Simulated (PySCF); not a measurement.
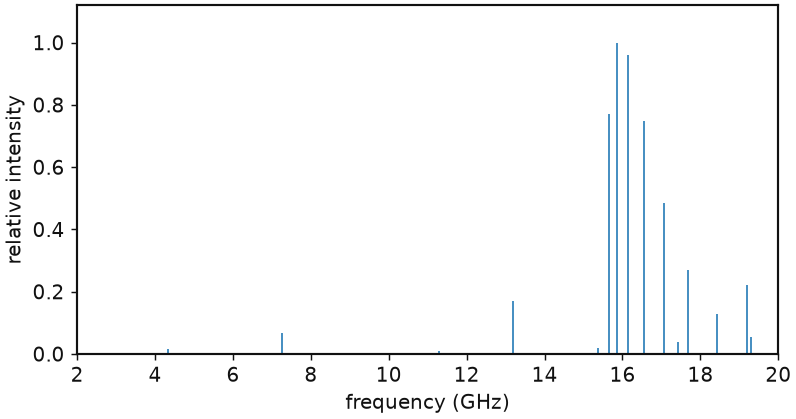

CH₈Si₂, SMILES [SiH3]C[SiH3]. Simulated rotational absorption lines between 2 and 20 GHz at 2 K: rigid rotor with the equilibrium constants and dipole of one optimised conformer (PBE0-D3(BJ)/def2-SVP, PySCF 2.14.0), commonest isotopes; no centrifugal distortion, hyperfine structure, internal rotation or nuclear-spin weights; lines within 1 MHz of each other are summed.

What are the rotational constants, and what kind of rotor is it?

Rotational constants A, B, C = 18.36, 2.882, 2.690 GHz; Ray's κ = −0.98, a near-prolate asymmetric top.

Assign the strongest lines, as J(Ka,Kc).

| GHz | upper | lower | type | relative intensity |
| --- | --- | --- | --- | --- |
| 15.86 | 2(1,1) | 2(0,2) | b | 1.00 |
| 16.15 | 3(1,2) | 3(0,3) | b | 0.96 |
| 15.67 | 1(1,0) | 1(0,1) | b | 0.77 |
| 16.55 | 4(1,3) | 4(0,4) | b | 0.75 |
| 17.06 | 5(1,4) | 5(0,5) | b | 0.49 |
| 17.68 | 6(1,5) | 6(0,6) | b | 0.27 |
| 19.19 | 6(0,6) | 5(1,5) | b | 0.22 |
| 13.19 | 5(0,5) | 4(1,4) | b | 0.17 |

Known limits of this run: coarse grid, loose stop and no frequency check, small forces are noise and the end may be a saddle.

The PBE0-D3(BJ)/def2-SVP geometry optimisation behind this (11 atoms in its input) needed 13 s of wall time on one thread of Arm Neoverse V1, with a peak memory of 0.38 GiB. The host was shared, so the time is rough.
